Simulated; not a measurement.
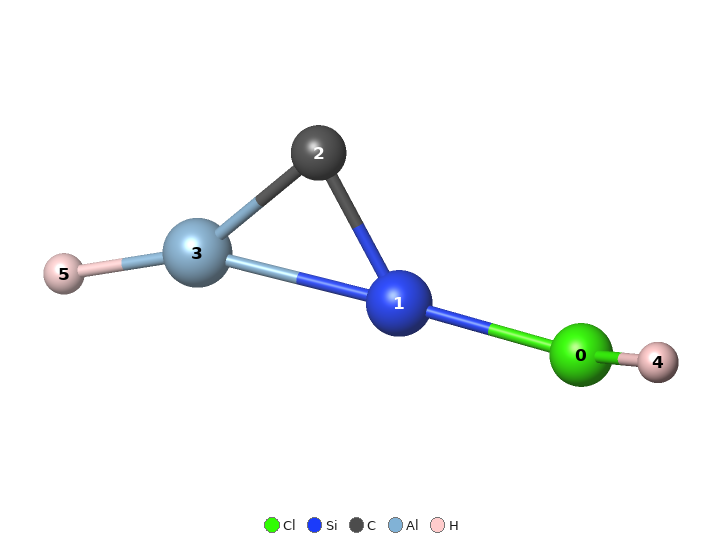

The picture shows the input geometry. Atoms are numbered from 0, in the order of the input.

The calculation was set up as follows.

```yaml
crystal:
  periodic: [false, false, false]
  atoms:
    - {symbol: Cl, position_ang: [-0.262300, -3.022081, 0.677923]}
    - {symbol: Si, position_ang: [-0.428369, -1.016497, 0.243446]}
    - {symbol: C, position_ang: [0.861412, 0.108086, -0.063314]}
    - {symbol: Al, position_ang: [-0.681499, 1.194386, -0.232014]}
    - {symbol: H, position_ang: [0.289447, -3.943866, 1.462008]}
    - {symbol: H, position_ang: [-1.431601, 2.555519, -0.497370]}
basis:
  gaussian: {orbitals: def2-SVP}
hamiltonian: {xc: pbe, dispersion: d4}
relax: {f_tol: 0.03, max_steps: 250}
```

Command:

```sh
dft run in.yaml --threads 2 --pin off --events-out ev --progress --plain --max-ram 4352MiB
```

What the program printed (its end):

```
mean field -28043.08005308 eV, -1030.5641836682 hartree, gradient 2.5e-5 eV, S^2 0.000000; 1 other end points of the search recorded, 0 dependent functions left out
the calculation of the forces begins
reference -28043.08008929 eV, -1030.5641849990 hartree; 26, 26 occupied and 52, 52 virtual orbitals, 858 factors
Total energy: -28043.24908986 eV, -1030.5703956554 hartree
Atom 0 at     1.387834    -0.908137     2.220719 Å, force    -0.000340     0.008363    -0.001825 eV/Å
Atom 1 at    -1.758233    -0.545770    -1.468473 Å, force     0.000281     0.001306    -0.000104 eV/Å
Atom 2 at    -0.892260    -1.465042    -0.320479 Å, force    -0.003433     0.009269    -0.004899 eV/Å
Atom 3 at     0.151874    -0.147761     0.670404 Å, force    -0.003135    -0.028820     0.001197 eV/Å
Atom 4 at    -0.698793    -2.480514     0.067975 Å, force     0.005459     0.005191     0.005134 eV/Å
Atom 5 at     0.156669     1.422771     0.420533 Å, force     0.001168     0.004691     0.000497 eV/Å
Dipole moment:    -0.253034    -0.085894    -0.277997 e Å
```

Timing: the calculation behind this (6 atoms in its input) needed 65 s (wall time) on 2 threads of Intel Xeon Platinum 8375C. The host was shared with other jobs. The program was a development build.
